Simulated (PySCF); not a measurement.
C2H11ClOSi4

| atom | x (Å) | y (Å) | z (Å) |
| --- | --- | --- | --- |
| C | 0.9876 | -2.5525 | -1.6976 |
| Si | -0.4595 | -1.3373 | -1.5335 |
| Si | 0.2412 | 0.6126 | -0.4325 |
| Si | 1.3623 | 0.2134 | 1.5889 |
| Cl | 3.0839 | -0.7743 | 0.9943 |
| Si | -1.4818 | 2.1025 | 0.0235 |
| C | -1.5396 | 2.0281 | 1.9419 |
| O | -0.7174 | 1.4286 | 2.5972 |
| H | 1.7351 | -2.1766 | -2.3905 |
| H | 0.6644 | -3.5250 | -2.0584 |
| H | 1.4823 | -2.7019 | -0.7419 |
| H | -1.5435 | -1.9968 | -0.7864 |
| H | -1.0010 | -1.0770 | -2.8765 |
| H | 1.1451 | 1.3454 | -1.3554 |
| H | 0.7380 | -0.7735 | 2.4630 |
| H | 1.9049 | 1.3399 | 2.3402 |
| H | -1.3942 | 3.5478 | -0.2202 |
| H | -2.8607 | 1.7614 | -0.3458 |
| H | -2.3568 | 2.5446 | 2.4821 |

Geometry: GFN2-xTB.

Level of theory: PBE0/pcSseg-1, SCF density, gas phase, non-relativistic in PySCF 2.14.0.

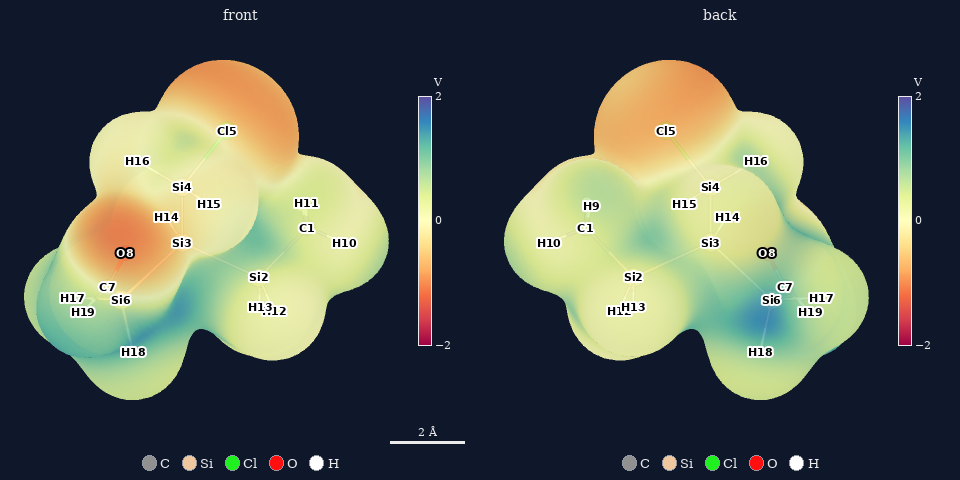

Figure 1. The electrostatic potential painted on the density surface at 0.002 e/bohr³, seen from the front and from behind; the colour scale runs from red (negative) to blue (positive).

Q: Where is the surface potential most negative and most positive?

A: The most negative region (about −1.1 V) lies over O8, the most positive (about +1.5 V) over Si6. O8 is a likely acceptor of a hydrogen bond.

Q: What dipole moment does the calculation give?

A: Its dipole moment is 3.69 D.

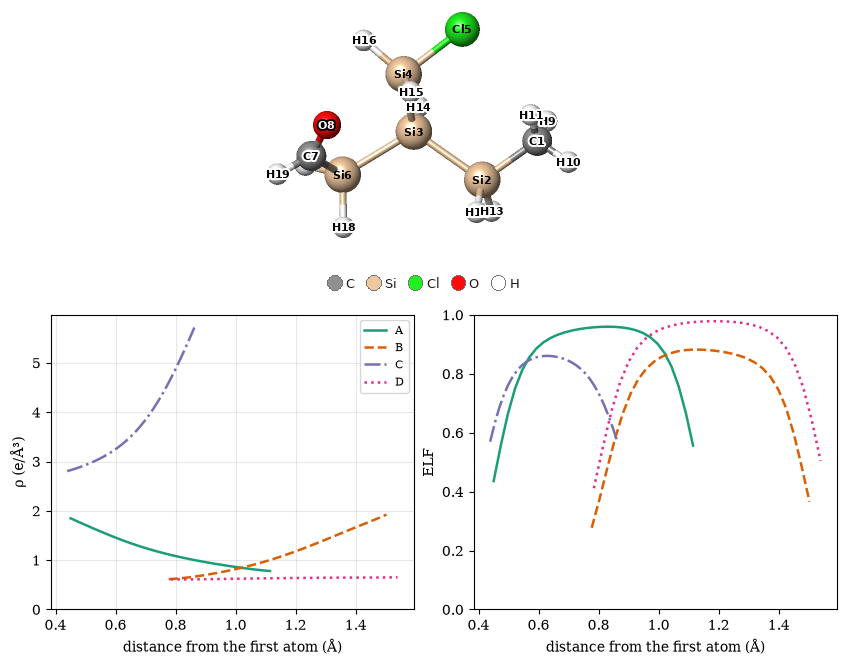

Figure 2. Electron density and ELF along straight lines between neighbouring atoms. The curves leave out the atomic cores. The structure is drawn too.

Q: Which curve belongs to which contact (C–O, C–Si, Si–Cl and Si–Si)? The first atom named is at distance zero.

A: Curve A: C–Si (1.90 Å): ρ is about 0.91 e/Å³ halfway; the ELF peaks at about 0.95 between the atoms: localised, covalent bonding. Curve B: Si–Cl (2.07 Å): the density is about 0.87 e/Å³ at the midpoint; the ELF peaks at about 0.90 between the atoms: a polar covalent bond. Curve C: C–O (1.21 Å): ρ is about 3.3 e/Å³ halfway; the ELF peaks at about 0.85 between the atoms; a short, multiple covalent bond. Curve D: Si–Si (2.32 Å): the density is about 0.64 e/Å³ at the midpoint; the ELF peaks at about 1 between the atoms; a covalent bond.

Run time: the PBE0/pcSseg-1 NMR shielding run behind this (19 atoms in its input) took 62 s on one thread of Arm Neoverse V2, with a peak memory of 1.1 GiB. The host was shared, so the time is rough.
